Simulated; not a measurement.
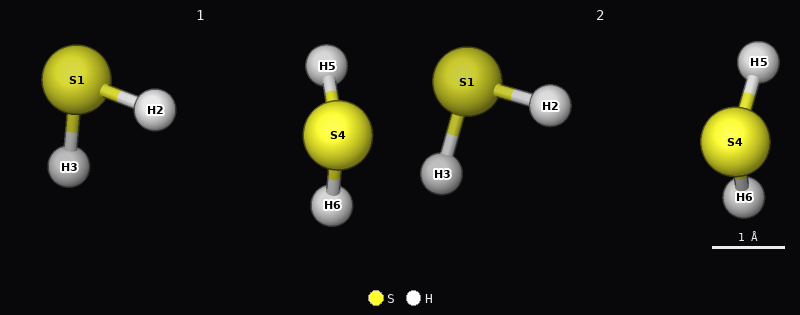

Two geometries of H$_{4}$S$_{2}$, drawn at one scale. One is the start of a relaxation, the other its converged end. Style: ball-and-stick. Shown at a tilt.

The calculation used an electronic-structure code, RKS PBE0-D4/def2-TZVP. Settings: force threshold 0.005 eV/Å; at most 200 steps.

**Which geometry has the lower energy?**

Structure 2 is the relaxed one. The largest move after the best rigid fit is that of H5, 0.52 Å. Largest moves by element: H 0.52 Å, S 0.22 Å. Some distances before and after: S1–H2 1.370 → 1.347 Å, S1–H3 1.360 → 1.341 Å. The energy falls by 0.032 eV in 26 accepted moves (35 points after the start). The largest force component goes from 0.66 to 0.0036 eV/Å. The line search rejected the trial steps at points 5, 14, 17, 19, 25, 28, 31, 33 and more of the run, counted from 0. The forces were under the threshold at step 8 (counted from 0), but the run went on from there. Cost: 29 s on 2 threads of Arm Neoverse V2, with other jobs on the host.

Limits of the set-up: the start holds two separate molecules, 2.5 Å apart at their closest, whose relative position is a soft coordinate.
